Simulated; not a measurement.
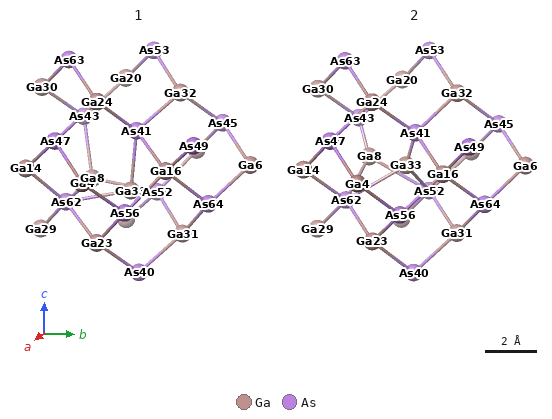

Two geometries of a defect cell of composition Ga33As32 (cell charge −1), drawn at one scale. One is the start of a relaxation, the other its converged end. A ball-and-stick model of the atoms within 5.0 Å of the atom that moves most (axes of the cell of the calculation (origin shifted)), seen slightly off an axis.

Computed with an electronic-structure code, DFT, PBEsol, PAW, plane waves. (plane-wave cutoff 420 eV; k-point mesh 1 × 1 × 1; mesh shifted by (0.25, 0.25, 0.25); no spin polarisation; atoms relaxed in a fixed cell; force threshold 0.03 eV/Å; at most 80 steps)

Which of the two is the end point?

Structure 1 is the relaxed one. The atom that moves furthest is a Ga atom (1.01 Å roughly along −c). By element the largest moves are Ga 1.01 Å, As 0.20 Å. The cell doesn't change. Near-neighbour distances that change, for instance: As–Ga 1.580 → 2.512 Å, As–Ga 1.639 → 2.502 Å, As–Ga 2.777 → 2.636 Å, As–Ga 2.768 → 2.650 Å. Among the angles between lasting bonds that change: As–Ga–As 132.3° → 104.8°, As–Ga–As 130.9° → 104.9°, As–Ga–As 131.4° → 109.4°. After 7 geometry steps the energy has fallen by 18.682 eV per cell of the calculation. The largest force component goes from 38 to 0.016 eV/Å. The run took 9.3 s on 1 × NVIDIA GB200 with 8 threads of Arm Neoverse-V2, peak memory 2 GiB.

Limits of the set-up: the cell is charged, on a uniform background, and energies carry no finite-size correction.
